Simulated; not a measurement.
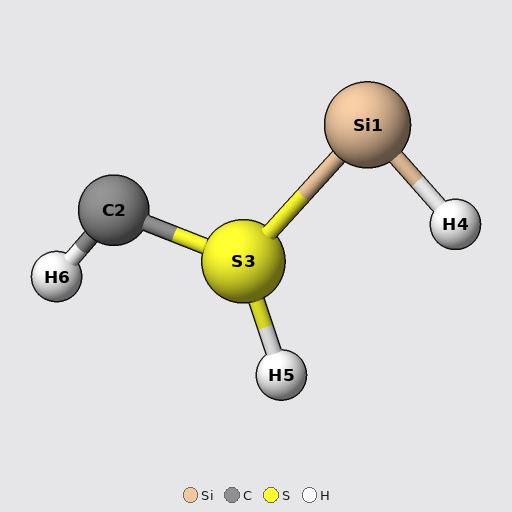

Numbered structure. The species has charge +1 and is a spin singlet. Computed geometry: PBE-D4/def2-SVP optimisation. No frequency run is at hand to confirm it as a minimum.

How are the neighbours of atom 3 arranged?

S3 has 3 neighbours (Si1 at 2.36, C2 at 1.65, H5 at 1.42 Å); the arrangement is trigonal planar.

Describe the coordination of atom 2.

C2 has 2 neighbours (S3 at 1.65, H6 at 1.12 Å); the arrangement is bent.

Describe the coordination of atom 1.

Si1 has 2 neighbours (S3 at 2.36, H4 at 1.54 Å); the arrangement is bent.

Cost: the run behind this (6 atoms in its input) took 16 s of wall time on 2 threads of Intel Xeon Platinum 8559C. The host was shared, and the program was a development build.
